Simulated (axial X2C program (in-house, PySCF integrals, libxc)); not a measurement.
Relativistic diatomic calculation for BkP

System: BkP, single determinant with M_S = 3 and |Λ| = 2.
Method: TPSS, spin-free X2C-1e, Bk dyall-cv3z, P dyall-v3z (cores contracted) (axial X2C program (in-house, PySCF integrals, libxc)).

The input:
```
{"zs": [97, 15], "q": 0, "bas": ["dyall-cv3z", "dyall-v3z"], "levels": ["PBE0", "HF", "PBEsol", "TPSS", "B3LYP"], "cc": true, "r0": 2.41, "thr": -2.0, "nmax": 140}
```

The line is the task of a batch: nuclear charges, charge, bases, the levels to run, a first guess of the distance and further settings. This report covers TPSS without spin-orbit coupling. The log is that of the reference distance 2.338 Å.

The run was one of a batch that the task file lists, launched with:
```bash
python <driver script> task.json out
```

The program's output:
```
spin-free X2C-1e  TPSS
basis functions 259  fitting functions 1241  grid points 5082
iter        total energy     max residual
   1     -32429.559033652     3.48e-01
   2     -32429.564867600     1.38e-02
   3     -32429.567329444     1.62e-01
   4     -32429.568325154     4.21e-02
   5     -32429.568700801     5.86e-03
   6     -32429.568826635     1.22e-02
   7     -32429.568865705     1.45e-03
   8     -32429.568896137     3.35e-03
   9     -32429.568905251     1.14e-03
  10     -32429.568908219     6.28e-04
  11     -32429.568908548     3.19e-05
  12     -32429.568908578     5.10e-05
  13     -32429.568908594     2.32e-05
  14     -32429.568908598     3.78e-06
converged
one-electron -44604.88457876  Coulomb 12405.69753767  exact exchange 0.00000000  xc functional -559.70301460  nuclear repulsion 329.32114709
```

The points of the curve:

```tsv
R (Å)	E (hartree)	dipole (D; origin at the first atom, positive when the second is positive)	highest filled (eV)	lowest empty (eV)
2.034	−32429.527761	−4.76	−2.85	−3.07
2.128	−32429.551115	−5.35	−3.03	−3.14
2.198	−32429.561448	−5.72	−3.16	−3.19
2.268	−32429.567037	−6.05	−3.26	−3.32
2.338	−32429.568909	−6.33	−3.34	−3.43
2.420	−32429.567538	−6.62	−3.40	−3.52
2.502	−32429.563393	−6.87	−3.42	−3.56
2.607	−32429.555351	−7.16	−3.41	−3.58
2.736	−32429.543183	−7.46	−3.36	−3.57
2.922	−32429.523928	−7.81	−3.25	−3.50
3.180	−32429.498701	−8.11	−3.11	−3.39
3.507	−32429.472185	−8.35	−2.98	−3.42
```

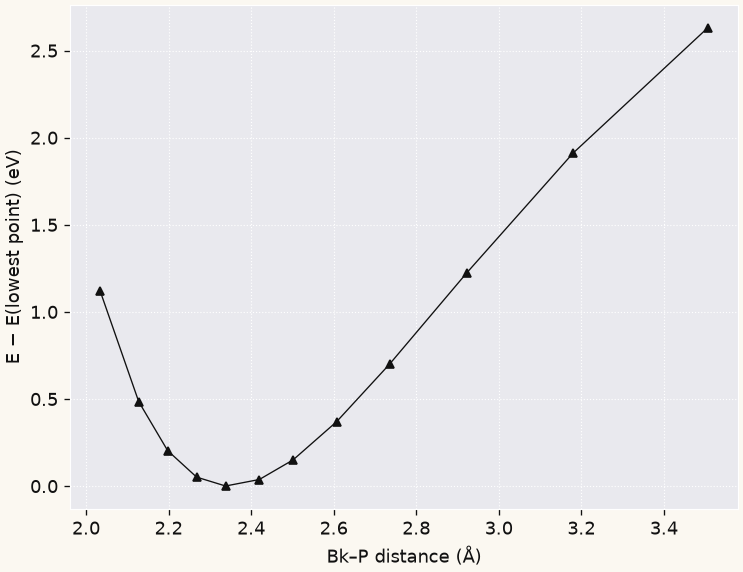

*Energy at 12 bond lengths, for one set of occupations held fixed; the line joins the points.*

A polynomial of degree 6 through 9 points gives rₑ = 2.346 Å, ωₑ = 387.7 cm⁻¹, ωₑxₑ = 1.1 cm⁻¹ and Bₑ = 0.1113 cm⁻¹. The minimum lies 2.27 eV below Bk + P, each computed as one determinant at the same level.

Summary:

```tsv
quantity	value
outcome	converged
bond length rₑ	2.346 Å
ωₑ	387.7 cm⁻¹
energy at the minimum	−32429.56892 hartree
largest ⟨S²⟩ along the curve	12.27
hardware	2 threads of Arm Neoverse V2, 24 GiB of memory available, shared host
wall time	37 s (CPU time 75 s)
peak memory	4 GiB
```

Remarks:

Limits: at long range the curve rises above Bk + P, so this determinant doesn't dissociate to them; at every distance an empty level lies below a filled one, since the occupations are held fixed.
